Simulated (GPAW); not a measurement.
## SF2: atomisation calculation

SF2 (sulfur difluoride), computed with PBE/plane waves, scalar-relativistic datasets (GPAW 26.7.0).

The geometry comes from this level: GFN2-xTB.

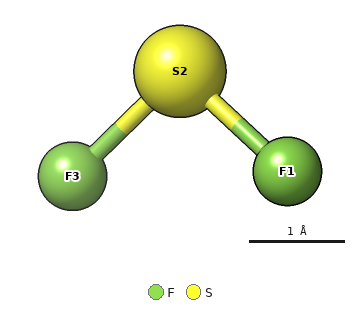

**Figure 1.** The structure (ball-and-stick view, seen at a tilt; atoms are numbered from 1 in the order of the input).

### Input (calc.py)
```python
from ase import Atoms
from ase.io.zmatrix import parse_zmatrix
from gpaw import GPAW, PW

# Geometry
zmat = """
F
S 1 r2
F 2 r3 1 a3
"""
values = dict(r2=1.632318, r3=1.632139, a3=97.16102)
mol = parse_zmatrix(zmat, defs=values)
mol.center(vacuum=4.5)

# Calculator
calc = GPAW(mode=PW(400), xc='PBE', maxiter=100, symmetry='off', txt='-')
mol.calc = calc

e = mol.get_potential_energy()
e_mol = {'PBE': e}

# Atoms
e_atom = {}
for symbol in sorted(set(mol.symbols)):
    atom = Atoms(symbol, cell=mol.cell, pbc=mol.pbc)
    atom.center()
    atom.calc = GPAW(mode={'name': 'pw', 'ecut': 400},
                     xc='PBE',
                     maxiter=150,
                     symmetry='off',
                     hund=True,
                     txt=f'{symbol}_atom.txt')
    e = atom.get_potential_energy()
    e_atom[symbol] = {'PBE': e}

atomisation = {xc: sum(e_atom[x][xc] for x in mol.symbols) - e_mol[xc] for xc in e_mol}
for xc, de in atomisation.items():
    print(f'{xc:32} {de:9.3f} eV')
```

Launched with:
```bash
OMP_NUM_THREADS=1 python calc.py
```

### Log
```
__  _  _
 | _ |_)|_||  |
 |__||  | ||/\| - 26.7.0

units:  Angstrom and eV
cores:  1
OpenMP: False

Versions:
  Python: 3.12.14
  ASE:    3.29.0
  Numpy:  2.5.5
  Scipy:  1.18.1
  Libxc:  7.0.0

        _gpaw.cpython-312-aarch64-linux-gnu.so

Input parameters:
  mode=PW(ecut=400.0),
  maxiter=100,
  symmetry=Symmetry(point_group=False, time_reversal=False),
  xc=XC(name='PBE')

Diagonalizing LCAO Hamiltonian
Converting LCAO to pw mode
        .--------------------------.
       /|                          |
      / |                          |
     /  |                          |
    /   |                          |
   /    |                          |
  /     |                          |
 *      |                          |
 |      |            F             |
 |      |                          |
 |      |      F   S               |
 |      .--------------------------.
 |     /                          /
 |    /                          /
 |   /                          /
 |  /                          /
 | /                          /
 |/                          /
 *--------------------------*

Atoms  # Å, Bohr magnetons
|   | symbol |        x |        y |        z |    initial magnetic moments |
|---|--------|----------|----------|----------|-----------------------------|
| 0 |      F | 4.500000 | 4.500000 | 4.500000 | ( 0.0000,  0.0000,  0.0000) |
| 1 |      S | 6.132318 | 4.500000 | 4.500000 | ( 0.0000,  0.0000,  0.0000) |
| 2 |      F | 6.335778 | 6.119408 | 4.500000 | ( 0.0000,  0.0000,  0.0000) |

Unit cell  # Å
| periodic |         x |         y |        z |   lengths |    angles |
|----------|-----------|-----------|----------|-----------|-----------|
|       no | 10.835778 |  0.000000 | 0.000000 | 10.835778 | 90.000000 |
|       no |  0.000000 | 10.619408 | 0.000000 | 10.619408 | 90.000000 |
|       no |  0.000000 |  0.000000 | 9.000000 |  9.000000 | 90.000000 |

Number of symmetries: 1
Symmetry operations  # r_c * U_cc + t_c -> r_c
|   | kind |            matrix            |
|---|------|------------------------------|
| 0 |  E   |  1, 0, 0,  0, 1, 0,  0, 0, 1 |

BZ-sampling:
  Number of BZ points: 1
  Number of IBZ points: 1

  Monkhorst-Pack size: [1, 1, 1]
  Monkhorst-Pack shift: [0, 0, 0]

K-points  # in reciprocal-cell coordinates
|   |                                coordinates |     weight |
|---|--------------------------------------------|------------|
| 0 | (  0.00000000,   0.00000000,   0.00000000) | 1.00000000 |

Plane wave coefficients: 9411
Cutoff: 400.0 eV

Spin-components: 1 (collinear spins)
Bands:           12
Projectors:      15
Spin-degeneracy: 2
Datatype:        float64

  Storage: CPU
  Wave functions: 1_806_912 bytes (1_806_912 per core)
  Projectors: 3_312_672 bytes (3_312_672 per core)

Parallelization:
  kpt:    1
  domain: 1
  band:   1

Density:
  Valence electrons: 20.0
  Components: 1
  Grid points: [50 49 42]
  Charge: 0.0  # |e|

Potential:
  Grid points: [50 49 42]

species:
  F:
    name:    Fluorine
    Z:       9.0
    valence: 7
    core:    2
    charge:  0.0  # [|e|]
    file:    F.PBE.gz
    compensation charges:
      type: gauss
      rc: 0.20  # [Å]
      lmax: 2
    cutoffs:
      filter: 1.14  # [Å]
      core: 0.74  # [Å]
    projectors
    | kind |    occ | energy [eV] | rcut [Å] |
    |------|--------|-------------|----------|
    |   2s |  2.000 |     -29.898 |    0.635 |
    |   2p |  5.000 |     -11.110 |    0.635 |
    |    s |        |      -2.687 |    0.635 |
    |    p |        |      16.102 |    0.635 |
    |    d |        |       0.000 |    0.635 |

    Using partial waves for F as LCAO basis

  S:
    name:    Sulfur
    Z:       16.0
    valence: 6
    core:    10
    charge:  0.0  # [|e|]
    file:    S.PBE.gz
    compensation charges:
      type: gauss
      rc: 0.24  # [Å]
      lmax: 2
    cutoffs:
      filter: 1.77  # [Å]
      core: 1.66  # [Å]
    projectors
    | kind |    occ | energy [eV] | rcut [Å] |
    |------|--------|-------------|----------|
    |   3s |  2.000 |     -17.254 |    0.974 |
    |   3p |  4.000 |      -7.008 |    0.979 |
    |    s |        |       9.957 |    0.974 |
    |    p |        |      20.203 |    0.979 |
    |    d |        |       0.000 |    0.900 |

    Using partial waves for S as LCAO basis

Reference energy: -16285.781468  # eV

eigensolver:
  PPCG
  Converge bands: occupied
  niter=2

density mixing:
  MSR1-Mixer
  Pratt-step length: 0.05
  Maximum mixing coefficient: 0.75
  Old densities: 10
  SVD Regularization: 0.005
  Good broyden scale: 1.0
  Trust region scale: 1.0
  Backstep threshold: 4.0
  History deletion threshold: 6.0
  Fourier metric: weight=20.0, sigma=0.015

occupation numbers:
  # Zero width

poisson solver:
  ecut: 3200.0  # eV

xc functional:
  name: PBE with 2 nearest neighbor stencil

Initialization done in: 0.543 s

convergence criteria:
- Maximum [total energy] change in last 3 cyles: 0.0005 eV / valence electron
- Maximum integral of absolute [dens]ity change: 0.0001 electrons / valence electron
- Maximum integral of absolute [eigenst]ate change: 4e-08 eV^2 / valence electron
maximum number of iterations: 100

SCF iterations
|iter     |     time |      energy | eigst |  dens |
|---------|----------|-------------|-------|-------|
|iter:   1| 00:00:01 |   -9.331199 | -0.00 |       |
|iter:   2| 00:00:01 |   -9.160574 | -1.83 | -0.97 |
|iter:   3| 00:00:02 |   -8.495863 | -1.34 | -1.01 |
|iter:   4| 00:00:02 |   -8.467185 | -2.61 | -1.51 |
|iter:   5| 00:00:02 |   -8.465392 | -3.35 | -2.09 |
|iter:   6| 00:00:03 |   -8.465386c| -4.52 | -2.76 |
|iter:   7| 00:00:03 |   -8.465381c| -5.76 | -3.26 |
|iter:   8| 00:00:04 |   -8.465382c| -6.71 | -3.89 |
|iter:   9| 00:00:04 |   -8.465382c| -7.58c| -4.44c|

Converged in 9 steps
SCF loop duration: 3.855 s (0.428 s/step)
Energy contributions relative to reference atoms: (reference = -16285.781468)

Energy contributions:
  Kinetic:          -3.835758
  Coulomb:           5.344821
  Zero:              0.387021
  External:          0.000000
  Xc:              -10.361466
  Entropy:           0.000000
  Spinorbit:         0.000000
  ----------------------------
  Free energy:      -8.465382
  Extrapolated:     -8.465382

dipole moment: (0.150401, -0.171226, 0.000003)  # |e|*Ang

Fermi level: -4.320
Eigenvalues  # (at kpt = [0.000, 0.000, 0.000])
| band index |      eig [eV] | occ [0-2] |
|------------|---------------|-----------|
|          0 |       -31.409 |     2.000 |
|        ... |               |           |
|          2 |       -18.249 |     2.000 |
|          3 |       -13.631 |     2.000 |
|          4 |       -12.364 |     2.000 |
|          5 |       -11.679 |     2.000 |
|          6 |       -10.473 |     2.000 |
|          7 |       -10.299 |     2.000 |
|          8 |       -10.253 |     2.000 |
|          9 |        -5.641 |     2.000 |
|         10 |        -2.999 |     0.000 |
|         11 |        -2.064 |     0.000 |

Gap: 2.642 eV
Transition (v -> c):
  (s=0, k=0, n=9, [0.00, 0.00, 0.00]) -> (s=0, k=0, n=10, [0.00, 0.00, 0.00])
No difference between direct/indirect transitions
vacuum-level: 0.348  # V
PBE                                  8.375 eV
```

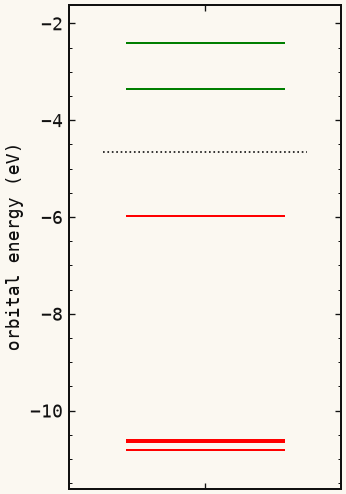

**Figure 2.** Orbital energies near the frontier; the dotted line parts filled from empty levels, and levels within 0.02 eV of each other stand side by side. Highest filled −5.99 eV, lowest empty −3.35 eV, 2.64 eV apart.

### Results in brief

| quantity | value |
| --- | --- |
| outcome | converged |
| energy relative to the program's reference atoms | −8.4654 eV |
| atomisation energy | 8.375 eV |
| HOMO | −5.99 eV |
| LUMO | −3.35 eV |
| dipole moment | 1.09 D |
| hardware | 1 thread of Arm Neoverse V1, 24 GiB of memory available, shared host |
| wall time | 14 s |
| peak memory | 0.61 GiB |
